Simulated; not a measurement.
**WH5Cl: molecular dynamics (part 1 of 3)**

The run: molecular dynamics of WH5Cl. Method and program: RKS PBE0-D4/def2-SVP.

It belongs to a series of runs on one base structure; here: dynamics from the highest image of the converged band. Figures and captions count atoms from 1; the log counts them from 0 in places.

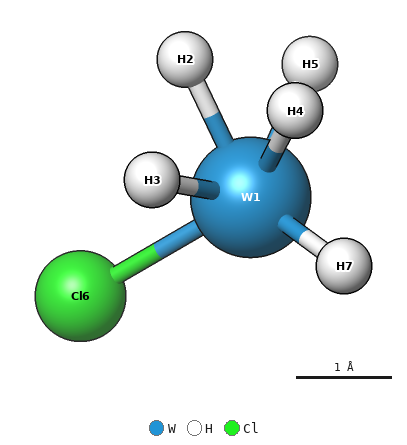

*The input geometry (ball-and-stick view, seen at a tilt; atoms are numbered from 1 in the order of the input). Sticks mark near contacts.*

## Input file
```yaml
crystal:
  periodic: [false, false, false]
  atoms:
    - { symbol: W, position_ang: [-0.184713, -0.343663, -0.188883] }
    - { symbol: H, position_ang: [0.096745, 0.232253, 1.322093] }
    - { symbol: H, position_ang: [1.350716, -0.135375, 0.373136] }
    - { symbol: H, position_ang: [0.402212, 1.207739, 0.062326] }
    - { symbol: H, position_ang: [-1.444183, 0.392951, 0.670047] }
    - { symbol: Cl, position_ang: [0.267024, -2.553491, 0.181435] }
    - { symbol: H, position_ang: [0.411901, 0.529586, -1.520451] }
basis:
  gaussian: { orbitals: def2-SVP }
hamiltonian:
  xc: pbe0
  dispersion: d4
md:
  timestep: 0.5
  n_steps: 200
  ensemble: nve
  temperature: 100.0
  initial_velocities: maxwell_boltzmann
  seed: 5609
```

Hardware: 1 thread of Arm Neoverse V2, 24 GiB of memory available, shared host.

Run as:
```bash
dft run input.yaml --threads 1 --pin off --max-ram 2048MiB --backend cpu --events-out ev --progress --plain --runs-dir out
```

## The program's output
```
Engine: dft, aarch64-unknown-linux-gnu
Functional definition: PBE0
  parameter a = 0.25
  parameter kappa = 0.804
  parameter beta = 0.06672455060314922
  exchange = (1 - a)*pbe_x(kappa = kappa, mu = beta*pi^2/3) + a*exact_x
  correlation = pbe_c(beta = beta)
806 factors; integrals over basis functions are off by at most 3.3e-4 eV
mean field evaluation 1: about -14417.9311 eV, gradient 2.5e1 eV
mean field evaluation 2: about -14417.2777 eV, gradient 3.1e1 eV
mean field evaluation 4: about -14419.4971 eV, gradient 2.8e0 eV
mean field evaluation 8: about -14419.5533 eV, gradient 1.3e-1 eV
mean field evaluation 16: about -14419.5534 eV, gradient 1.2e-4 eV
mean field -14419.55335885 eV, -529.9088120136 hartree, gradient 2.2e-5 eV, S^2 0.000000; 0 other end points of the search recorded, 0 dependent functions left out
the calculation of the forces begins
reference -14419.55339800 eV, -529.9088134521 hartree; 18, 18 occupied and 57, 57 virtual orbitals, 806 factors
md step     0: t =     0.00 fs  T =   100.0 K  F+E_penalty+E_count = -14419.67741895 eV  E_kin = 0.064630 eV  conserved = -14419.61278895 eV  (30 SCF iters)
these checks for a lower state are left out or cut short: starts, cluster_reference, orbital_swaps, neighbouring_geometries, increment
806 factors; integrals over basis functions are off by at most 3.4e-4 eV
mean field -14419.55252008 eV, -529.9087811891 hartree, gradient 1.6e-5 eV, S^2 0.000000; 0 other end points of the search recorded, 0 dependent functions left out
the calculation of the forces begins
reference -14419.55255923 eV, -529.9087826281 hartree; 18, 18 occupied and 57, 57 virtual orbitals, 806 factors
md step     1: t =     0.50 fs  T =    98.6 K  F+E_penalty+E_count = -14419.67647380 eV  E_kin = 0.063695 eV  conserved = -14419.61277869 eV  (35 SCF iters, 5 dispersion substeps)
[... from here on the SCF iterations and repeated set-up lines of each step are left out, up to the last step ...]
md step     2: t =     1.00 fs  T =    94.4 K  F+E_penalty+E_count = -14419.67377682 eV  E_kin = 0.061022 eV  conserved = -14419.61275510 eV  (35 SCF iters, 5 dispersion substeps)
md step     3: t =     1.50 fs  T =    88.1 K  F+E_penalty+E_count = -14419.66969313 eV  E_kin = 0.056971 eV  conserved = -14419.61272251 eV  (35 SCF iters, 5 dispersion substeps)
md step     4: t =     2.00 fs  T =    80.5 K  F+E_penalty+E_count = -14419.66473350 eV  E_kin = 0.052048 eV  conserved = -14419.61268600 eV  (35 SCF iters, 5 dispersion substeps)
md step     5: t =     2.50 fs  T =    72.4 K  F+E_penalty+E_count = -14419.65947423 eV  E_kin = 0.046824 eV  conserved = -14419.61265056 eV  (36 SCF iters, 5 dispersion substeps)
md step     6: t =     3.00 fs  T =    64.8 K  F+E_penalty+E_count = -14419.65447722 eV  E_kin = 0.041857 eV  conserved = -14419.61262058 eV  (35 SCF iters, 5 dispersion substeps)
md step     7: t =     3.50 fs  T =    58.2 K  F+E_penalty+E_count = -14419.65021951 eV  E_kin = 0.037620 eV  conserved = -14419.61259942 eV  (35 SCF iters, 5 dispersion substeps)
md step     8: t =     4.00 fs  T =    53.3 K  F+E_penalty+E_count = -14419.64703885 eV  E_kin = 0.034450 eV  conserved = -14419.61258917 eV  (35 SCF iters, 5 dispersion substeps)
md step     9: t =     4.50 fs  T =    50.3 K  F+E_penalty+E_count = -14419.64509935 eV  E_kin = 0.032509 eV  conserved = -14419.61259071 eV  (35 SCF iters, 5 dispersion substeps)
md step    10: t =     5.00 fs  T =    49.2 K  F+E_penalty+E_count = -14419.64437839 eV  E_kin = 0.031775 eV  conserved = -14419.61260328 eV  (35 SCF iters, 5 dispersion substeps)
md step    11: t =     5.50 fs  T =    49.6 K  F+E_penalty+E_count = -14419.64467674 eV  E_kin = 0.032052 eV  conserved = -14419.61262504 eV  (35 SCF iters, 5 dispersion substeps)
md step    12: t =     6.00 fs  T =    51.1 K  F+E_penalty+E_count = -14419.64564973 eV  E_kin = 0.032997 eV  conserved = -14419.61265288 eV  (35 SCF iters, 5 dispersion substeps)
md step    13: t =     6.50 fs  T =    52.9 K  F+E_penalty+E_count = -14419.64685828 eV  E_kin = 0.034176 eV  conserved = -14419.61268263 eV  (35 SCF iters, 5 dispersion substeps)
md step    14: t =     7.00 fs  T =    54.4 K  F+E_penalty+E_count = -14419.64783600 eV  E_kin = 0.035127 eV  conserved = -14419.61270950 eV  (35 SCF iters, 5 dispersion substeps)
md step    15: t =     7.50 fs  T =    54.8 K  F+E_penalty+E_count = -14419.64816567 eV  E_kin = 0.035437 eV  conserved = -14419.61272861 eV  (35 SCF iters, 5 dispersion substeps)
md step    16: t =     8.00 fs  T =    53.9 K  F+E_penalty+E_count = -14419.64755583 eV  E_kin = 0.034820 eV  conserved = -14419.61273581 eV  (33 SCF iters, 5 dispersion substeps)
md step    17: t =     8.50 fs  T =    51.3 K  F+E_penalty+E_count = -14419.64590530 eV  E_kin = 0.033177 eV  conserved = -14419.61272869 eV  (29 SCF iters, 5 dispersion substeps)
md step    18: t =     9.00 fs  T =    47.4 K  F+E_penalty+E_count = -14419.64334115 eV  E_kin = 0.030634 eV  conserved = -14419.61270704 eV  (35 SCF iters, 5 dispersion substeps)
md step    19: t =     9.50 fs  T =    42.6 K  F+E_penalty+E_count = -14419.64021858 eV  E_kin = 0.027545 eV  conserved = -14419.61267368 eV  (35 SCF iters, 5 dispersion substeps)
md step    20: t =    10.00 fs  T =    37.8 K  F+E_penalty+E_count = -14419.63707441 eV  E_kin = 0.024440 eV  conserved = -14419.61263430 eV  (35 SCF iters, 5 dispersion substeps)
md step    21: t =    10.50 fs  T =    33.9 K  F+E_penalty+E_count = -14419.63453662 eV  E_kin = 0.021940 eV  conserved = -14419.61259654 eV  (35 SCF iters, 5 dispersion substeps)
md step    22: t =    11.00 fs  T =    31.9 K  F+E_penalty+E_count = -14419.63320395 eV  E_kin = 0.020635 eV  conserved = -14419.61256845 eV  (35 SCF iters, 5 dispersion substeps)
md step    23: t =    11.50 fs  T =    32.4 K  F+E_penalty+E_count = -14419.63352025 eV  E_kin = 0.020964 eV  conserved = -14419.61255653 eV  (35 SCF iters, 5 dispersion substeps)
md step    24: t =    12.00 fs  T =    35.8 K  F+E_penalty+E_count = -14419.63567369 eV  E_kin = 0.023110 eV  conserved = -14419.61256398 eV  (35 SCF iters, 5 dispersion substeps)
md step    25: t =    12.50 fs  T =    41.7 K  F+E_penalty+E_count = -14419.63954682 eV  E_kin = 0.026957 eV  conserved = -14419.61258987 eV  (35 SCF iters, 5 dispersion substeps)
md step    26: t =    13.00 fs  T =    49.7 K  F+E_penalty+E_count = -14419.64473126 eV  E_kin = 0.032102 eV  conserved = -14419.61262935 eV  (35 SCF iters, 5 dispersion substeps)
md step    27: t =    13.50 fs  T =    58.7 K  F+E_penalty+E_count = -14419.65060291 eV  E_kin = 0.037928 eV  conserved = -14419.61267489 eV  (35 SCF iters, 5 dispersion substeps)
md step    28: t =    14.00 fs  T =    67.6 K  F+E_penalty+E_count = -14419.65643847 eV  E_kin = 0.043720 eV  conserved = -14419.61271836 eV  (35 SCF iters, 5 dispersion substeps)
md step    29: t =    14.50 fs  T =    75.5 K  F+E_penalty+E_count = -14419.66154391 eV  E_kin = 0.048791 eV  conserved = -14419.61275259 eV  (36 SCF iters, 5 dispersion substeps)
md step    30: t =    15.00 fs  T =    81.4 K  F+E_penalty+E_count = -14419.66536731 eV  E_kin = 0.052594 eV  conserved = -14419.61277284 eV  (35 SCF iters, 5 dispersion substeps)
md step    31: t =    15.50 fs  T =    84.8 K  F+E_penalty+E_count = -14419.66757525 eV  E_kin = 0.054798 eV  conserved = -14419.61277731 eV  (35 SCF iters, 5 dispersion substeps)
md step    32: t =    16.00 fs  T =    85.6 K  F+E_penalty+E_count = -14419.66808358 eV  E_kin = 0.055317 eV  conserved = -14419.61276687 eV  (35 SCF iters, 5 dispersion substeps)
md step    33: t =    16.50 fs  T =    84.0 K  F+E_penalty+E_count = -14419.66704506 eV  E_kin = 0.054300 eV  conserved = -14419.61274462 eV  (35 SCF iters, 5 dispersion substeps)
md step    34: t =    17.00 fs  T =    80.6 K  F+E_penalty+E_count = -14419.66480246 eV  E_kin = 0.052088 eV  conserved = -14419.61271491 eV  (30 SCF iters, 5 dispersion substeps)
md step    35: t =    17.50 fs  T =    76.0 K  F+E_penalty+E_count = -14419.66182047 eV  E_kin = 0.049138 eV  conserved = -14419.61268267 eV  (35 SCF iters, 5 dispersion substeps)
md step    36: t =    18.00 fs  T =    71.1 K  F+E_penalty+E_count = -14419.65860869 eV  E_kin = 0.045956 eV  conserved = -14419.61265235 eV  (35 SCF iters, 5 dispersion substeps)
md step    37: t =    18.50 fs  T =    66.6 K  F+E_penalty+E_count = -14419.65564785 eV  E_kin = 0.043020 eV  conserved = -14419.61262798 eV  (35 SCF iters, 5 dispersion substeps)
md step    38: t =    19.00 fs  T =    63.0 K  F+E_penalty+E_count = -14419.65332585 eV  E_kin = 0.040713 eV  conserved = -14419.61261249 eV  (35 SCF iters, 5 dispersion substeps)
md step    39: t =    19.50 fs  T =    60.8 K  F+E_penalty+E_count = -14419.65189041 eV  E_kin = 0.039283 eV  conserved = -14419.61260757 eV  (35 SCF iters, 5 dispersion substeps)
md step    40: t =    20.00 fs  T =    60.0 K  F+E_penalty+E_count = -14419.65142148 eV  E_kin = 0.038808 eV  conserved = -14419.61261360 eV  (35 SCF iters, 5 dispersion substeps)
md step    41: t =    20.50 fs  T =    60.6 K  F+E_penalty+E_count = -14419.65182540 eV  E_kin = 0.039196 eV  conserved = -14419.61262952 eV  (34 SCF iters, 5 dispersion substeps)
md step    42: t =    21.00 fs  T =    62.2 K  F+E_penalty+E_count = -14419.65285162 eV  E_kin = 0.040199 eV  conserved = -14419.61265305 eV  (35 SCF iters, 5 dispersion substeps)
md step    43: t =    21.50 fs  T =    64.1 K  F+E_penalty+E_count = -14419.65413095 eV  E_kin = 0.041450 eV  conserved = -14419.61268060 eV  (35 SCF iters, 5 dispersion substeps)
md step    44: t =    22.00 fs  T =    65.8 K  F+E_penalty+E_count = -14419.65523330 eV  E_kin = 0.042526 eV  conserved = -14419.61270768 eV  (35 SCF iters, 5 dispersion substeps)
md step    45: t =    22.50 fs  T =    66.5 K  F+E_penalty+E_count = -14419.65573961 eV  E_kin = 0.043010 eV  conserved = -14419.61272935 eV  (35 SCF iters, 5 dispersion substeps)
md step    46: t =    23.00 fs  T =    65.9 K  F+E_penalty+E_count = -14419.65531980 eV  E_kin = 0.042579 eV  conserved = -14419.61274100 eV  (33 SCF iters, 5 dispersion substeps)
md step    47: t =    23.50 fs  T =    63.5 K  F+E_penalty+E_count = -14419.65380510 eV  E_kin = 0.041066 eV  conserved = -14419.61273907 eV  (34 SCF iters, 5 dispersion substeps)
md step    48: t =    24.00 fs  T =    59.6 K  F+E_penalty+E_count = -14419.65124118 eV  E_kin = 0.038519 eV  conserved = -14419.61272242 eV  (33 SCF iters, 5 dispersion substeps)
md step    49: t =    24.50 fs  T =    54.5 K  F+E_penalty+E_count = -14419.64790635 eV  E_kin = 0.035214 eV  conserved = -14419.61269246 eV  (34 SCF iters, 5 dispersion substeps)
md step    50: t =    25.00 fs  T =    48.9 K  F+E_penalty+E_count = -14419.64428609 eV  E_kin = 0.031632 eV  conserved = -14419.61265373 eV  (35 SCF iters, 5 dispersion substeps)
md step    51: t =    25.50 fs  T =    43.9 K  F+E_penalty+E_count = -14419.64100012 eV  E_kin = 0.028387 eV  conserved = -14419.61261323 eV  (35 SCF iters, 5 dispersion substeps)
md step    52: t =    26.00 fs  T =    40.4 K  F+E_penalty+E_count = -14419.63869186 eV  E_kin = 0.026113 eV  conserved = -14419.61257907 eV  (30 SCF iters, 5 dispersion substeps)
md step    53: t =    26.50 fs  T =    39.2 K  F+E_penalty+E_count = -14419.63790192 eV  E_kin = 0.025343 eV  conserved = -14419.61255854 eV  (35 SCF iters, 5 dispersion substeps)
md step    54: t =    27.00 fs  T =    40.8 K  F+E_penalty+E_count = -14419.63895464 eV  E_kin = 0.026398 eV  conserved = -14419.61255627 eV  (35 SCF iters, 5 dispersion substeps)
md step    55: t =    27.50 fs  T =    45.4 K  F+E_penalty+E_count = -14419.64188663 eV  E_kin = 0.029314 eV  conserved = -14419.61257296 eV  (35 SCF iters, 5 dispersion substeps)
md step    56: t =    28.00 fs  T =    52.3 K  F+E_penalty+E_count = -14419.64643595 eV  E_kin = 0.033831 eV  conserved = -14419.61260527 eV  (35 SCF iters, 5 dispersion substeps)
md step    57: t =    28.50 fs  T =    61.0 K  F+E_penalty+E_count = -14419.65209408 eV  E_kin = 0.039447 eV  conserved = -14419.61264673 eV  (35 SCF iters, 5 dispersion substeps)
md step    58: t =    29.00 fs  T =    70.4 K  F+E_penalty+E_count = -14419.65820596 eV  E_kin = 0.045516 eV  conserved = -14419.61268956 eV  (35 SCF iters, 5 dispersion substeps)
md step    59: t =    29.50 fs  T =    79.5 K  F+E_penalty+E_count = -14419.66409195 eV  E_kin = 0.051366 eV  conserved = -14419.61272643 eV  (34 SCF iters, 5 dispersion substeps)
md step    60: t =    30.00 fs  T =    87.3 K  F+E_penalty+E_count = -14419.66916322 eV  E_kin = 0.056411 eV  conserved = -14419.61275192 eV  (35 SCF iters, 5 dispersion substeps)
md step    61: t =    30.50 fs  T =    93.2 K  F+E_penalty+E_count = -14419.67300802 eV  E_kin = 0.060245 eV  conserved = -14419.61276329 eV  (35 SCF iters, 5 dispersion substeps)
md step    62: t =    31.00 fs  T =    97.0 K  F+E_penalty+E_count = -14419.67543699 eV  E_kin = 0.062677 eV  conserved = -14419.61276048 eV  (35 SCF iters, 5 dispersion substeps)
md step    63: t =    31.50 fs  T =    98.6 K  F+E_penalty+E_count = -14419.67648604 eV  E_kin = 0.063740 eV  conserved = -14419.61274563 eV  (35 SCF iters, 5 dispersion substeps)
md step    64: t =    32.00 fs  T =    98.5 K  F+E_penalty+E_count = -14419.67638409 eV  E_kin = 0.063662 eV  conserved = -14419.61272235 eV  (36 SCF iters, 5 dispersion substeps)
md step    65: t =    32.50 fs  T =    97.2 K  F+E_penalty+E_count = -14419.67549656 eV  E_kin = 0.062802 eV  conserved = -14419.61269498 eV  (35 SCF iters, 5 dispersion substeps)
md step    66: t =    33.00 fs  T =    95.3 K  F+E_penalty+E_count = -14419.67425673 eV  E_kin = 0.061589 eV  conserved = -14419.61266791 eV  (35 SCF iters, 5 dispersion substeps)
md step    67: t =    33.50 fs  T =    93.5 K  F+E_penalty+E_count = -14419.67309534 eV  E_kin = 0.060450 eV  conserved = -14419.61264507 eV  (36 SCF iters, 5 dispersion substeps)
md step    68: t =    34.00 fs  T =    92.4 K  F+E_penalty+E_count = -14419.67237702 eV  E_kin = 0.059747 eV  conserved = -14419.61262961 eV  (35 SCF iters, 5 dispersion substeps)
md step    69: t =    34.50 fs  T =    92.4 K  F+E_penalty+E_count = -14419.67234940 eV  E_kin = 0.059726 eV  conserved = -14419.61262371 eV  (35 SCF iters, 5 dispersion substeps)
md step    70: t =    35.00 fs  T =    93.6 K  F+E_penalty+E_count = -14419.67310894 eV  E_kin = 0.060481 eV  conserved = -14419.61262810 eV  (30 SCF iters, 5 dispersion substeps)
md step    71: t =    35.50 fs  T =    95.8 K  F+E_penalty+E_count = -14419.67458724 eV  E_kin = 0.061945 eV  conserved = -14419.61264242 eV  (35 SCF iters, 5 dispersion substeps)
md step    72: t =    36.00 fs  T =    98.9 K  F+E_penalty+E_count = -14419.67655831 eV  E_kin = 0.063893 eV  conserved = -14419.61266486 eV  (35 SCF iters, 5 dispersion substeps)
md step    73: t =    36.50 fs  T =   102.1 K  F+E_penalty+E_count = -14419.67866827 eV  E_kin = 0.065976 eV  conserved = -14419.61269232 eV  (35 SCF iters, 5 dispersion substeps)
md step    74: t =    37.00 fs  T =   104.9 K  F+E_penalty+E_count = -14419.68048591 eV  E_kin = 0.067765 eV  conserved = -14419.61272059 eV  (35 SCF iters, 5 dispersion substeps)
md step    75: t =    37.50 fs  T =   106.5 K  F+E_penalty+E_count = -14419.68157040 eV  E_kin = 0.068826 eV  conserved = -14419.61274468 eV  (34 SCF iters, 5 dispersion substeps)
md step    76: t =    38.00 fs  T =   106.4 K  F+E_penalty+E_count = -14419.68154939 eV  E_kin = 0.068790 eV  conserved = -14419.61275987 eV  (35 SCF iters, 5 dispersion substeps)
md step    77: t =    38.50 fs  T =   104.3 K  F+E_penalty+E_count = -14419.68019555 eV  E_kin = 0.067433 eV  conserved = -14419.61276205 eV  (34 SCF iters, 5 dispersion substeps)
md step    78: t =    39.00 fs  T =   100.2 K  F+E_penalty+E_count = -14419.67748867 eV  E_kin = 0.064740 eV  conserved = -14419.61274912 eV  (34 SCF iters, 5 dispersion substeps)
md step    79: t =    39.50 fs  T =    94.3 K  F+E_penalty+E_count = -14419.67364678 eV  E_kin = 0.060925 eV  conserved = -14419.61272173 eV  (34 SCF iters, 5 dispersion substeps)
md step    80: t =    40.00 fs  T =    87.3 K  F+E_penalty+E_count = -14419.66911379 eV  E_kin = 0.056430 eV  conserved = -14419.61268365 eV  (34 SCF iters, 5 dispersion substeps)
md step    81: t =    40.50 fs  T =    80.2 K  F+E_penalty+E_count = -14419.66449845 eV  E_kin = 0.051857 eV  conserved = -14419.61264143 eV  (34 SCF iters, 5 dispersion substeps)
md step    82: t =    41.00 fs  T =    74.1 K  F+E_penalty+E_count = -14419.66047091 eV  E_kin = 0.047868 eV  conserved = -14419.61260310 eV  (35 SCF iters, 5 dispersion substeps)
md step    83: t =    41.50 fs  T =    69.7 K  F+E_penalty+E_count = -14419.65763679 eV  E_kin = 0.045060 eV  conserved = -14419.61257642 eV  (35 SCF iters, 5 dispersion substeps)
md step    84: t =    42.00 fs  T =    67.8 K  F+E_penalty+E_count = -14419.65641720 eV  E_kin = 0.043850 eV  conserved = -14419.61256674 eV  (35 SCF iters, 5 dispersion substeps)
md step    85: t =    42.50 fs  T =    68.7 K  F+E_penalty+E_count = -14419.65696556 eV  E_kin = 0.044390 eV  conserved = -14419.61257561 eV  (35 SCF iters, 5 dispersion substeps)
md step    86: t =    43.00 fs  T =    72.0 K  F+E_penalty+E_count = -14419.65914231 eV  E_kin = 0.046542 eV  conserved = -14419.61260060 eV  (35 SCF iters, 5 dispersion substeps)
md step    87: t =    43.50 fs  T =    77.2 K  F+E_penalty+E_count = -14419.66255263 eV  E_kin = 0.049917 eV  conserved = -14419.61263601 eV  (34 SCF iters, 5 dispersion substeps)
```

The PBE0-D4/def2-SVP dynamics run behind this (7 atoms in its input) took 11 min of wall time on one thread of Arm Neoverse V2. The machine was shared with other jobs. The program was a development build.
